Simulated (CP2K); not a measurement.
# PM6 run of C2H6Al2 (SMILES [AlH2][CH]1[CH2][AlH]1)

Aim: the vertical electron affinity of C2H6Al2 at PM6, from 2 runs. 

The calculation is run with CP2K 2026.2.

3 further runs of the same task are left out: 1 that didn't finish, 2 set aside as unsound or not needed.

### Step 1. The molecule

C2H6Al2 has 10 atoms, charge 0, and is taken as a singlet. SMILES: `[AlH2][CH]1[CH2][AlH]1`. The shape comes from GFN2-xTB, which is rough for such elements, and wasn't checked as a minimum.

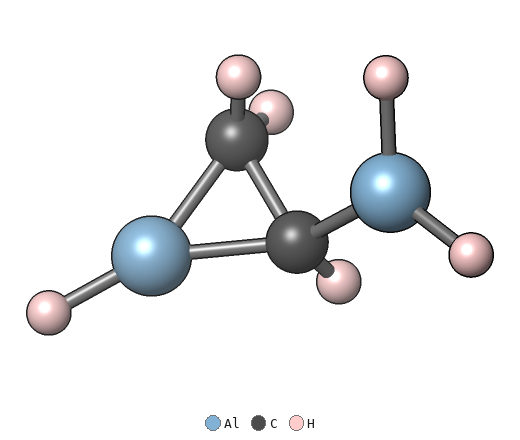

The structure, seen from a chosen angle (aluminium light blue, carbon dark grey, hydrogen pink).

### Step 2. The energy at PM6

Contents of molecule.xyz:

```xyz
10

Al    -1.492700     1.108520    -0.153720
C     -0.158760    -0.282840    -0.593890
C      0.647450    -0.685220     0.840030
Al     1.774710    -0.477430    -0.711910
H     -2.588130     1.694960    -1.090420
H     -1.490530     1.718040     1.282540
H     -0.642110    -1.188430    -1.003390
H      0.253290    -1.580280     1.320780
H      0.560590     0.142970     1.553960
H      3.136190    -0.450290    -1.443990
```

Contents of qs.inp:

```
&FORCE_EVAL
  METHOD QUICKSTEP
  &DFT
    &QS
      METHOD PM6
      EPS_DEFAULT 1.0E-10
      &SE
        &COULOMB
          CUTOFF [angstrom] 50
          RC_RANGE [angstrom] 0
        &END
        &EXCHANGE
          CUTOFF [angstrom] 50
          RC_RANGE [angstrom] 0
        &END
      &END
    &END
    &POISSON
      PERIODIC NONE
      POISSON_SOLVER ANALYTIC
    &END
    &SCF
      SCF_GUESS ATOMIC
      EPS_SCF 1.0E-06
      MAX_SCF 30
      &OT
        MINIMIZER DIIS
        PRECONDITIONER FULL_SINGLE_INVERSE
      &END
      &OUTER_SCF
        EPS_SCF 1.0E-06
        MAX_SCF 10
      &END
    &END
    &PRINT
      &MOMENTS
        PERIODIC F
        REFERENCE COM
        MAX_MOMENT 1
      &END
      &MO_CUBES
        NLUMO 5
        NHOMO -1
        WRITE_CUBE F
      &END
      &HIRSHFELD OFF
      &END
    &END
  &END
  &SUBSYS
    &CELL
      ABC 21.7 19.3 19
      PERIODIC NONE
    &END
    &TOPOLOGY
      COORD_FILE_NAME molecule.xyz
      COORD_FILE_FORMAT XYZ
      &CENTER_COORDINATES
      &END
    &END
  &END
&END

&GLOBAL
  PROJECT qs
  RUN_TYPE ENERGY
  PRINT_LEVEL MEDIUM
&END
```

Started as:

```sh
$ OMP_NUM_THREADS=1 cp2k.psmp -i qs.inp > qs.out 2>&1
```

What it wrote:

```text
CP2K| version string:                                       CP2K version 2026.2
[...]
 GLOBAL| Method name                                                        CP2K
[...]
 GLOBAL| Run type                                                         ENERGY
[...]
                             - Atoms:                                         10
[...]
                             - Spherical basis functions:                     32
[...]
 Number of electrons:                                                         20
[...]
     1 OT DIIS     0.80E-01    0.0     0.23251525       -11.1365627607 -1.11E+01
[...]
    12 OT DIIS     0.80E-01    0.0     0.00000067       -15.5395729801 -1.30E-10
  *** SCF run converged in    12 steps ***
  Core-core repulsion energy [eV]:                            957.14893532807332
  Core Hamiltonian energy [eV]:                              -677.70514669058741
  Two-electron integral energy [eV]:                        -1404.59414793204883
  Electronic energy [eV]:                                   -1380.00222065661183
  Total energy [eV]:                                         -422.85328532853856
  Atomic reference energy [eV]:                               429.28010339887777
  Heat of formation [kcal/mol]:                               148.20595726030083
[...]
 SE_DIPOLE| Moment [Debye]         -1.97250877       0.69889316       1.06398405
 SE_DIPOLE| Derivative [a.u.]       0.00000000       0.00000000       0.00000000
 *** WARNING in qs_scf_post_se.F:140 :: Printing of MO cube files not ***
 *** implemented for Semi-Empirical method.                           ***
 ENERGY| Total FORCE_EVAL ( QS ) energy [hartree]            -15.539572980102463
[...]
```

Wall time 0.91 s (1 thread of Arm Neoverse N1, shared host); peak memory 0.14 GiB.

### Step 3. The doublet anion at the same level

molecule.xyz is that of step 2.

Contents of gas.inp:

```
&GLOBAL
   PROJECT_NAME gas
   RUN_TYPE ENERGY
   PRINT_LEVEL MEDIUM
&END GLOBAL

&FORCE_EVAL
   METHOD QUICKSTEP
   &DFT
      CHARGE -1
      MULTIPLICITY 2
      UNRESTRICTED_KOHN_SHAM T
      &QS
         METHOD PM6
         EPS_DEFAULT 1.0E-10
         &SE
            &COULOMB
               CUTOFF [angstrom] 50
               RC_RANGE [angstrom] 0
            &END COULOMB
            &EXCHANGE
               CUTOFF [angstrom] 50
               RC_RANGE [angstrom] 0
            &END EXCHANGE
         &END SE
      &END QS
      &POISSON
         PERIODIC NONE
         POISSON_SOLVER ANALYTIC
      &END POISSON
      &SCF
         SCF_GUESS ATOMIC
         EPS_SCF 1.0E-06
         MAX_SCF 30
         &OT ON
            MINIMIZER DIIS
            PRECONDITIONER FULL_ALL
         &END OT
         &OUTER_SCF
            EPS_SCF 1.0E-06
            MAX_SCF 8
         &END OUTER_SCF
      &END SCF
      &PRINT
         &MOMENTS
            PERIODIC F
            REFERENCE COM
            MAX_MOMENT 1
         &END MOMENTS
         &MO_CUBES
            NLUMO 3
            NHOMO -1
            WRITE_CUBE F
         &END MO_CUBES
         &HIRSHFELD OFF
         &END HIRSHFELD
      &END PRINT
   &END DFT
   &SUBSYS
      &CELL
         ABC [angstrom] 21.7 19.3 19
         PERIODIC NONE
      &END CELL
      &TOPOLOGY
         COORD_FILE_NAME molecule.xyz
         COORD_FILE_FORMAT XYZ
         &CENTER_COORDINATES
         &END CENTER_COORDINATES
      &END TOPOLOGY
   &END SUBSYS
&END FORCE_EVAL
```

Started as:

```sh
$ OMP_NUM_THREADS=1 cp2k.psmp -i gas.inp > gas.out 2>&1
```

What it wrote:

```text
CP2K| version string:                                       CP2K version 2026.2
[...]
 GLOBAL| Method name                                                        CP2K
[...]
 GLOBAL| Run type                                                         ENERGY
[...]
                             - Atoms:                                         10
[...]
                             - Spherical basis functions:                     32
[...]
 Number of electrons:                                                         11
[...]
     1 OT DIIS     0.15E+00    0.0     0.12530889       -11.0742692208 -1.11E+01
[...]
    18 OT DIIS     0.15E+00    0.0     0.00000080       -15.5194995903 -5.83E-10
  *** SCF run converged in    18 steps ***
  Core-core repulsion energy [eV]:                            957.14893532807332
  Core Hamiltonian energy [eV]:                              -690.87765102792866
  Two-electron integral energy [eV]:                        -1377.15668982782904
  Electronic energy [eV]:                                   -1379.45599594184318
  Total energy [eV]:                                         -422.30706061376986
  Atomic reference energy [eV]:                               429.28010339887777
  Heat of formation [kcal/mol]:                               160.80219942018797
[...]
 SE_DIPOLE| Moment [Debye]          3.49100179      -1.27418592      -0.59907149
 SE_DIPOLE| Derivative [a.u.]       0.00000000       0.00000000       0.00000000
 *** WARNING in qs_scf_post_se.F:140 :: Printing of MO cube files not ***
 *** implemented for Semi-Empirical method.                           ***
 ENERGY| Total FORCE_EVAL ( QS ) energy [hartree]            -15.519499590316478
[...]
```

Run time: 1.6 s. Hardware: 1 thread of Arm Neoverse N1, shared host; peak memory 0.14 GiB.

### Step 4. What came out

Level: PM6.

```
                                         quantity           value
                    singlet C2H6Al2: total energy    -15.53957 Eh
                   singlet C2H6Al2: dipole moment          2.35 D
               singlet C2H6Al2: heat of formation  148.2 kcal/mol
                      doublet anion: total energy    -15.51950 Eh
                 doublet anion: heat of formation  160.8 kcal/mol
vertical electron affinity (to the doublet anion)       -0.546 eV
```

In words: The anion lies 0.55 eV (52.7 kJ/mol) above the neutral: the electron isn't bound at this level.
